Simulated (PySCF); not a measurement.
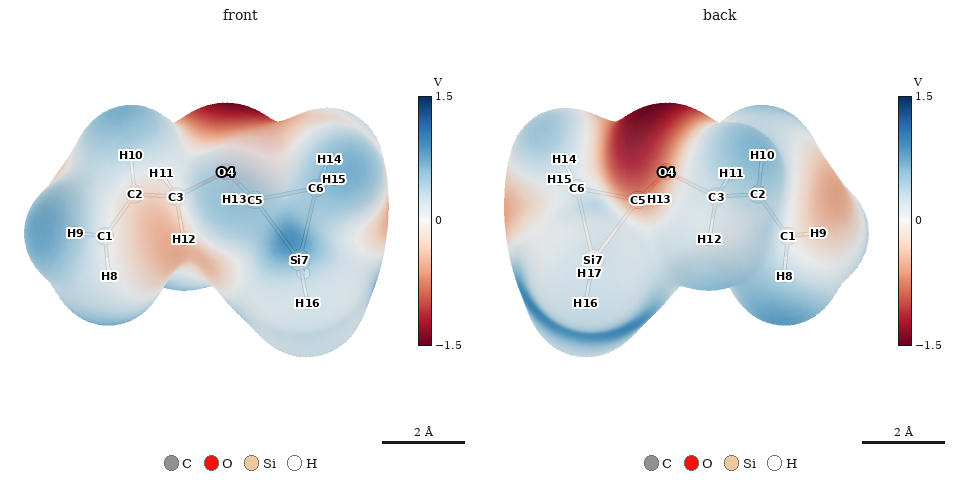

*C₅H₁₀OSi. The molecular electrostatic potential painted on the density surface at 0.002 e/bohr³, seen from the front and from behind; red is negative and blue positive.*

Geometry: GFN2-xTB.

Computed with PBE0/pcSseg-1, SCF density, gas phase, non-relativistic in PySCF.

The calculation's input:

```
{"job": {"kind": "nmr", "xc": "PBE0", "basis": "pcSseg-1"}, "charge": 0, "multiplicity": 1}
C     -2.673831    -0.878050    -0.308285
C     -2.046133     0.166443     0.196392
C     -0.977983     0.941570    -0.519083
O      0.152443     1.197676     0.283168
C      0.882523     0.043533     0.594714
C      2.335626     0.308798     0.972102
Si     2.148169    -0.617197    -0.657172
H     -2.449333    -1.250312    -1.294776
H     -3.447377    -1.395380     0.233109
H     -2.273372     0.530379     1.189588
H     -1.365201     1.931022    -0.788489
H     -0.674188     0.409273    -1.435720
H      0.330834    -0.642871     1.238460
H      2.606236     1.354831     0.956890
H      2.689719    -0.186543     1.865009
H      2.412466    -2.043366    -0.659927
H      2.342403     0.142225    -1.875889
```

Launched as:

```sh
OMP_NUM_THREADS=1 python probes_run.py task.json out
```

### Which sites attract a positive test charge, and which a negative one?

A positive charge is drawn to the negative regions and a negative charge to the positive ones. The most negative region (about −1.5 V) lies over O4, the most positive (about +1.0 V) over Si7. O4 is a likely acceptor of a hydrogen bond.

### How polar is the molecule by this calculation?

Its dipole moment is 1.11 D.

The PBE0/pcSseg-1 NMR shielding run behind this (17 atoms in its input) needed 54 s of wall time on one thread of Arm Neoverse N1, with a peak memory of 0.87 GiB. The host was shared with other jobs.
